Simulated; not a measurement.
Single-point calculation, with input and output: GaBr

- system: GaBr, SMILES [Ga][Br]
- method: FCI/STO-3G, RHF

The geometry comes from this level: PBE0-D4/def2-TZVP.

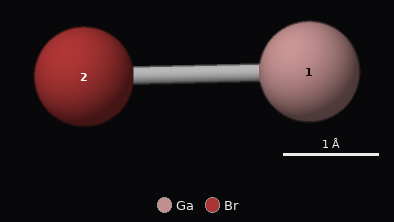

**Figure 1.** The structure (ball-and-stick view, seen at a tilt; atoms are numbered from 1 in the order of the input). Sticks mark near contacts.

Key numbers

- outcome: converged
- total energy: −4445.714606 hartree
- SCF energy: −4445.550615 hartree
- correlation energy: −0.163991 hartree
- basis functions: 36
- SCF solution under orbital rotations: saddle within restricted orbitals
- hardware: 1 thread of Arm Neoverse V2, 24 GiB of memory available, shared host
- wall time: 4.2 s
- peak memory: 0.099 GiB

Input
```yaml
crystal:
  periodic: [false, false, false]
  atoms:
    - {symbol: Ga, position_ang: [-0.000000, -0.000000, 0.013830]}
    - {symbol: Br, position_ang: [0.000000, 0.000000, 2.388120]}
basis:
  gaussian: {orbitals: STO-3G}
correlation: {method: fci, frozen_orbitals: {Br: 9, Ga: 9}}
accuracy: high
```

Run as:
```bash
dft run in.yaml --threads 1 --pin off --max-ram 3480MiB --events-out events.jsonl --progress --plain --runs-dir runs
```

Output
```
Functional definition: HF
  name "HF"
  exchange = exact_x
  correlation = 0
440 factors; integrals over basis functions are off by at most 7.3e-9 eV
mean field evaluation 1: about -120968.1714 eV, gradient 1.0e1 eV
mean field evaluation 2: about -120968.2048 eV, gradient 1.0e1 eV
mean field evaluation 4: about -120969.3097 eV, gradient 2.0e0 eV
mean field evaluation 8: about -120969.3993 eV, gradient 2.3e-1 eV
mean field evaluation 16: about -120969.5961 eV, gradient 3.4e-2 eV
mean field evaluation 32: about -120969.6385 eV, gradient 5.8e-8 eV
mean field evaluation 64: about -120969.6281 eV, gradient 2.8e-1 eV
mean field evaluation 96: about -120969.3978 eV, gradient 4.0e0 eV
mean field -120969.63846637 eV, -4445.5522174732 hartree, gradient 5.8e-8 eV, S^2 0.000000; 9 other end points of the search recorded, 0 dependent functions left out; unrestricted orbitals would lower it
mean field evaluation 128: about -120973.2551 eV, gradient 2.5e-4 eV
unrestricted determinant -120973.25513007 eV, -4445.6851274128 hartree, S^2 1.0043
18 core orbitals not correlated: weight in the atoms' cores, before any rotation towards them, 1.000 or more for the frozen orbitals, at most 0.000 for the correlated occupied ones
reference -120969.59486912 eV, -4445.5506153037 hartree; 15, 15 occupied and 3, 3 virtual orbitals, 440 factors
state -120974.05729157 eV, -4445.7146063042 hartree
Total energy: -120974.05729157 eV, -4445.7146063042 hartree
```
